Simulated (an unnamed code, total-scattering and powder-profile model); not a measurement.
## A powder scan of HAuS2

Simulated profile: kinematic lines, pseudo-Voigt shape with a Gaussian part from the instrument and a Lorentzian part 0.9λ/(D cos θ) + 4ε tan θ from the sample; no absorption or asymmetry.

Set-up: Cu Kα1+Kα2 X-rays, λ = 1.5406 Å (Kα1); 5° to 50° in steps of 0.01°; instrument width H² = U tan²θ + V tan θ + W with U = 0.0217, V = -0.00138, W = 0.00557 deg²; strongest peak 30000 counts, Poisson noise, background 1 % of it at low angle. The phase is pure HAuS2. A made-up structure: cell and coordinates come from a PBE relaxation of a made-up starting structure. Peaks picked from the smoothed scan:

| 2θ (°) | height | FWHM (°) |
| --- | --- | --- |
| 17.156 | 93.3 | 0.194 |
| 18.784 | 100.0 | 0.201 |
| 24.103 | 73.3 | 0.215 |
| 26.872 | 41.7 | 0.237 |
| 31.467 | 26.5 | 0.225 |
| 32.612 | 51.7 | 0.246 |
| 34.705 | 6.7 | 0.240 |
| 38.207 | 29.5 | 0.304 |
| 40.200 | 12.8 | 0.270 |
| 40.787 | 8.9 | 0.216 |
| 41.592 | 7.6 | 0.245 |
| 43.529 | 43.6 | 0.303 |
| 45.273 | 17.1 | 0.286 |
| 49.348 | 6.7 | 0.278 |

Picked widths are read at half the prominence, so those of peaks with close neighbours or at the end of the range are artefacts. Each line has a Kα2 partner, which isn't picked apart here.

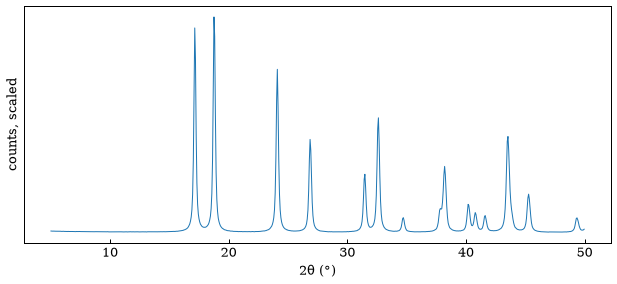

Q: What cell do the peaks give, and how far can it be trusted?

On monoclinic axes (1/d² = h²a*² + k²b*² + l²c*² + 2hl a*c* cos β*) the peaks free of neighbours at other d are 17.156° = 001, 18.784° = 200, 24.103° = 2 0 -1, 31.467° = 1 1 -1, 32.612° = 111, 34.705° = 002, 41.592° = 202, 45.273° = 112, 49.348° = 4 0 -2. Least squares on the picked positions gives a = 9.4998 Å, b = 3.5422 Å, c = 5.1966 Å, β = 96.22°, r.m.s. 0.0045° in 2θ. The other picked peaks are weak, overlap or lie at the end of the range, and are left out of the fit. Where Kα1 and Kα2 aren't resolved the maximum lies above the Kα1 position, which biases the cell low.

The simulation used a = 9.5037 Å, b = 3.5450 Å, c = 5.1988 Å, β = 96.24° in C2/m, with crystallites of 60 nm and microstrain 0.0005; 19 lines above 0.2 % of the strongest lie in the range and 14 maxima were picked. The fitted edges miss the true ones by up to 0.0039 Å.

All indices obey h+k=2n, so the lattice is C-centred (C). The space group sets no further condition on zones or rows. Absences alone leave C2, Cm and C2/m; intensities must choose among them.

Cost of the run (unnamed code, cell relaxation, PBE, HAuS2, 4 atoms, k-mesh 8×8×5, cutoff 420 eV): 20 s of wall time on 4 threads of Intel Xeon Platinum 8559C (Emerald Rapids), shared host.

[A formula made up here can match a known compound.]
